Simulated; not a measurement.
# Bands of 1T-CdCl₂ 4 layers along high-symmetry lines in an electric field

1T-CdCl₂ 4 layers, with a = 3.853 Å in the plane. Calculated with the PBE functional (a plane-wave cutoff of 420 eV and 12 × 12 × 1 k-points). The field stands at right angles to the layer. Each panel has its zero at its own valence-band top.

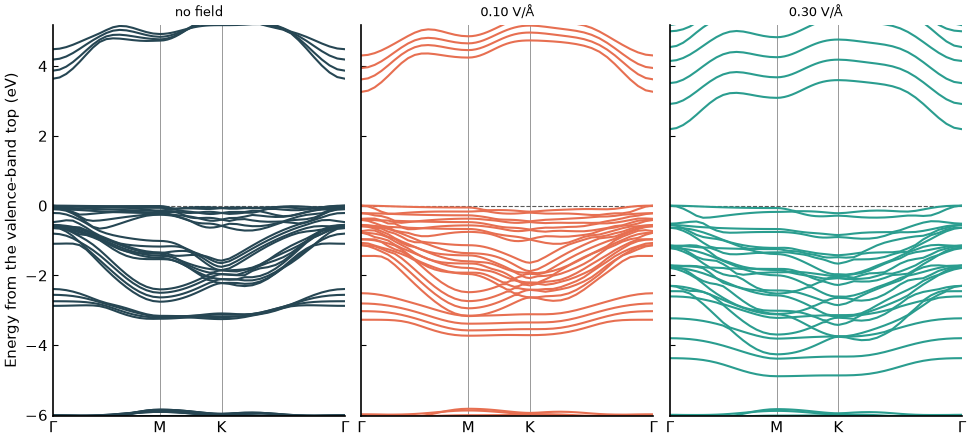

| field | gap on the path (eV) | smallest vertical gap (eV) | valence top | conduction bottom |
| --- | --- | --- | --- | --- |
| no field | 3.64 | 3.64 | Γ | Γ |
| 0.10 V/Å | 3.26 | 3.26 | Γ | Γ |
| 0.30 V/Å | 2.19 | 2.19 | Γ | Γ |

The gap on this path is largest with no field, 3.64 eV, and smallest with 0.30 V/Å, 2.19 eV. Gaps from PBE tend to fall short of measured ones, often by a third or more. The run leaves out spin–orbit coupling, which splits some of these bands by up to a few tenths of an eV.

Run times and hardware (PBE-D3(BJ), CdCl2, 12 atoms, k-mesh 12×12×1, cutoff 420 eV), all on 4 threads of Intel Xeon at 2.50GHz (Skylake/Cascade Lake), shared host:

| run | runs | wall time |
| --- | --- | --- |
| SCF, bands and DOS | 1 | 93 s |
| SCF and bands | 2 | 92 to 94 s each |
